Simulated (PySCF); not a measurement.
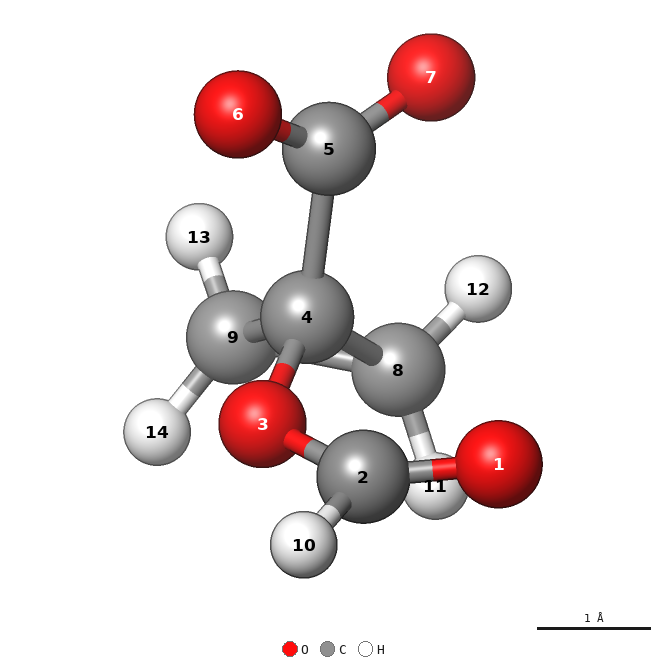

Atoms carry their numbers in the input. The species has charge −1 and is a spin singlet. Geometry: an image of a reaction path computed with GFN2-xTB, not a minimum.

Give the bond lengths.

| bond | length (Å) | order |
| --- | --- | --- |
| O1–C2 | 1.202 | double |
| C2–O3 | 1.305 | single |
| C2–H10 | 1.114 | single |
| O3–C4 | 1.424 | single |
| C4–C5 | 1.607 | single |
| C4–C8 | 1.495 | single |
| C4–C9 | 1.499 | single |
| C5–O6 | 1.228 | delocalised |
| C5–O7 | 1.228 | delocalised |
| C8–C9 | 1.501 | single |
| C8–H11 | 1.081 | single |
| C8–H12 | 1.079 | single |
| C9–H13 | 1.080 | single |
| C9–H14 | 1.083 | single |

Cost: the PBE0/pcSseg-1 NMR shielding run behind this (14 atoms in its input) took 20 s on one thread of Intel Xeon Platinum 8488C, with a peak memory of 0.95 GiB. The host was shared with other jobs.
